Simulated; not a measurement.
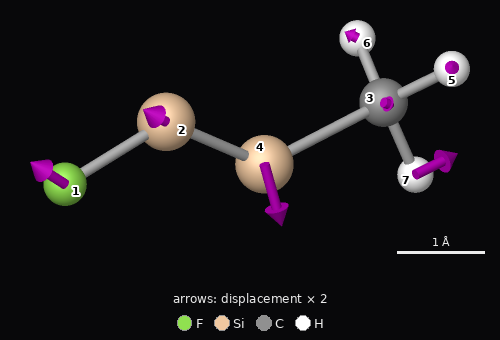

A relaxation of CH3FSi2. The starting structure is drawn; purple arrows show the displacements, magnified 2 times. The two geometries are superimposed by the best rigid fit.

Style: ball-and-stick. Shown from a free direction.



Theory: RKS PBE-D4/def2-SVP. Set-up: force threshold 0.03 eV/Å; at most 250 steps.

**What happened in the run?**

Si4 moves most after the best rigid fit: 0.41 Å. Largest moves by element: Si 0.41 Å, H 0.33 Å, F 0.31 Å, C 0.08 Å. Among the contacts that change: Si2–Si4 1.661 → 2.163 Å, C3–Si4 1.831 → 1.913 Å, F1–Si2 1.586 → 1.645 Å, C3–H5 1.060 → 1.107 Å. Among the angles between lasting bonds that change: Si2–Si4–C3 139.0° → 120.1°, F1–Si2–Si4 134.8° → 129.8°, Si4–C3–H7 103.0° → 106.3°. The energy falls by 3.971 eV in 6 accepted moves (8 points after the start). The largest force component goes from 19 to 0.009 eV/Å. The line search rejected the trial steps at points 3, 7 of the run, counted from 0.

The run behind this (7 atoms in its input) took 4.1 s of wall time on 2 threads of AMD EPYC 9R45. Command: `dft run in.yaml --threads 2 --pin off --events-out ev --progress --plain --max-ram 4352MiB`. The host was shared with other jobs. The program was a development build.
